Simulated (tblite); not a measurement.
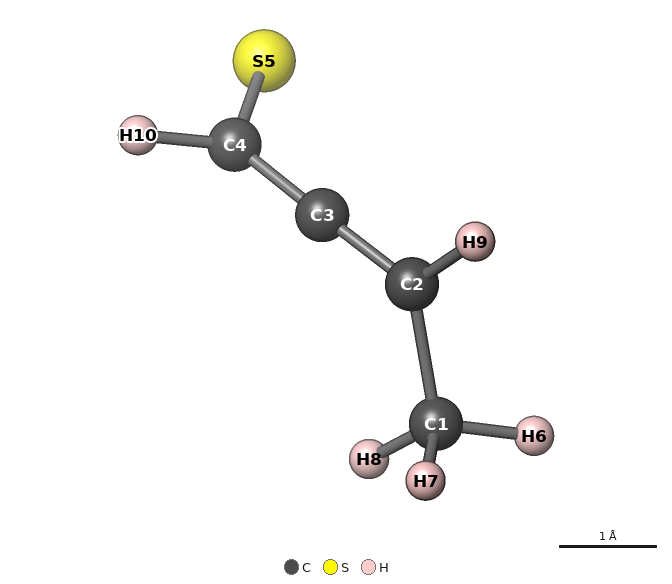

Orthographic view. Depth is shown by fading: the farther an atom, the more it takes the colour of the background. The species is neutral and a spin doublet. Computed geometry: GFN2-xTB optimisation. A GFN2-xTB frequency run at this geometry shows a minimum.

Give the geometry as a Z-matrix, atoms in numerical order, with these reference atoms: 2 to 1; 3 to 2, 1; 4 to 3, 1, 2; 5 to 4, 3, 1; 6 to 1, 2, 3; 7 to 1, 6, 2; 8 to 1, 6, 7; 9 to 2, 3, 1; 10 to 4, 3, 9.

```
C  
C    1   1.500
C    2   1.293   1   125.0
C    3   1.314   1   149.3   2   174.3
S    4   1.722   3   123.0   1   -85.8
H    1   1.089   2   109.5   3   121.8
H    1   1.089   6   108.1   2  -119.7
H    1   1.086   6   109.1   7  -118.7
H    2   1.085   3   119.5   1  -178.7
H    4   1.083   3   121.7   9   -94.7
```

Run time: the GFN2-xTB harmonic vibrations run behind this (10 atoms in its input) took 0.2 s on one thread of Arm Neoverse V1, with a peak memory of 0.18 GiB. The host was shared, so the time is rough.
